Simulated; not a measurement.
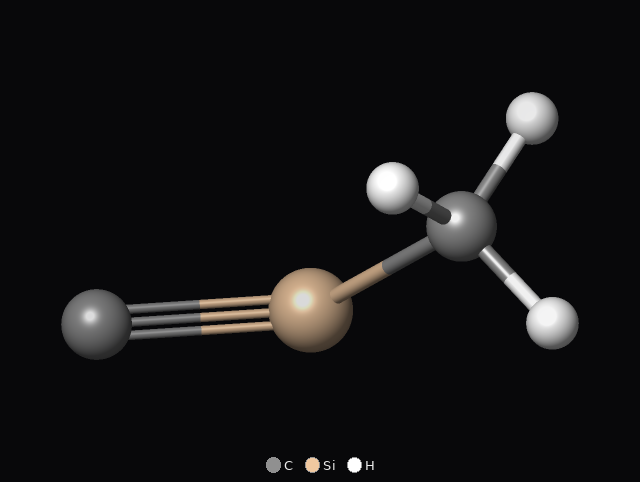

State: charge −1, singlet. Computed geometry: PBE0-D4/def2-TZVPD optimisation. No frequency run is at hand to confirm it as a minimum. Method: RKS PBE0-D4/def2-TZVPPD.

What does the calculation give?

The species is C2H3Si(-) (`[C-]#[Si]C`).
- HOMO energy (Kohn–Sham orbital): −0.25 eV

The PBE0-D4/def2-TZVPPD run behind this (6 atoms in its input) took 1.9 s of wall time on 2 threads of Arm Neoverse V2. The host was shared with other jobs. The program was a development build.
